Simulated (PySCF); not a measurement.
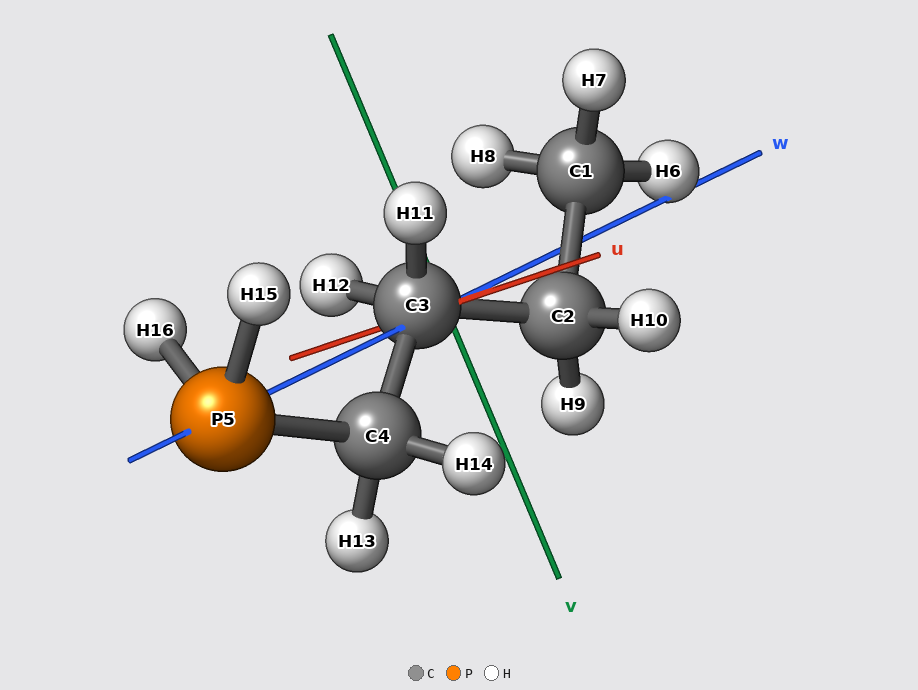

The lines u, v and w are the principal axes of the static dipole polarisability. Geometry: a distorted geometry made from a computed GFN2-xTB structure, not a minimum. Computed with ωB97X-D/def2-SVPD (PySCF 2.14.0).

Question: Along which axis is the molecule most polarisable, and along which least?

Answer: Most along w (close to the long direction C1···P5), least along u.

Question: Give the three principal values.

Answer: u 68.2, v 74.5, w 94.8 bohr³; mean 79.2, anisotropy 24.1 bohr³.

Cost: the TDDFT wB97X-D/def2-SVPD run behind this (16 atoms in its input) took 24 s (wall time) on one thread of Arm Neoverse V1, with a peak memory of 0.81 GiB. The host was shared with other jobs, which can slow a run.
